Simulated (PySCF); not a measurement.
**C8H7OP (SMILES COc1ccc(C#P)cc1): density, localisation and related maps**

```xyz
17

C    -2.9828    0.2248   -0.2114
O    -1.9956   -0.7771   -0.2138
C    -0.7045   -0.4238    0.0239
C     0.2235   -1.4704    0.0072
C     1.5561   -1.2300    0.2350
C     2.0094    0.0731    0.4888
C     3.3662    0.3210    0.7205
P     4.8808    0.5862    0.9765
C     1.0775    1.1149    0.5042
C    -0.2620    0.8728    0.2748
H    -3.0495    0.7217    0.7618
H    -2.7999    0.9716   -0.9906
H    -3.9214   -0.2867   -0.4178
H    -0.1362   -2.4681   -0.1891
H     2.2672   -2.0428    0.2207
H     1.4157    2.1226    0.6986
H    -0.9516    1.7023    0.2941
```

Geometry: GFN2-xTB.

These are results of PBE0/pcSseg-1, SCF density, gas phase, non-relativistic in PySCF 2.14.0, not measurements.

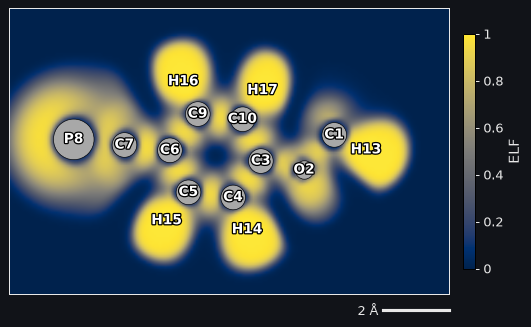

Figure 1. Electron localisation function on the plane of atoms C6, C5 and H15. Grey discs cover the atomic cores.

### Interpret the plot.

The plane passes through C, O, P and H nuclei. C–O (1.36 Å): the ELF peaks at about 0.90 between the atoms: a shared but strongly polarised pair. C–C (1.37 Å): the ELF peaks at about 0.95 between the atoms, as expected for localised, covalent bonding. C–P (1.56 Å): the ELF peaks at about 0.90 between the atoms, as expected for localised, covalent bonding. C–H (1.08 Å): the ELF climbs to about 1 towards the hydrogen, as it does in any bond to H (an ordinary covalent bond to hydrogen). C–O (1.41 Å): the ELF peaks at about 0.90 between the atoms (a polar covalent bond). The ELF also peaks beside O2 and P8, away from the bonds: lone-pair regions.

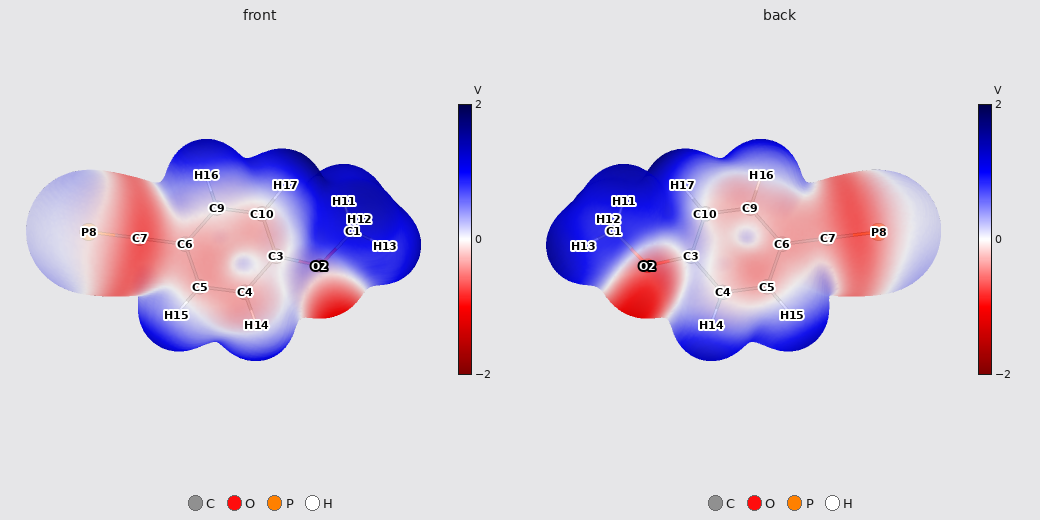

Figure 2. The electrostatic potential painted on the density surface at 0.004 e/bohr³, seen from the front and from behind; red is negative and blue positive.

### Which sites attract a positive test charge, and which a negative one?

A positive charge is drawn to the negative regions and a negative charge to the positive ones. The most negative region (about −1.1 V, or −25 kcal/mol for a unit charge) lies over O2, the most positive (about +1.6 V, or +37 kcal/mol for a unit charge) over H17. O2 is a likely acceptor of a hydrogen bond.

### What dipole moment does the calculation give?

Its dipole moment is 3.51 D.

The PBE0/pcSseg-1 NMR shielding run behind this (17 atoms in its input) needed 49 s (wall time) on one thread of Arm Neoverse V1, with a peak memory of 0.93 GiB. The host was shared, so the time is rough.
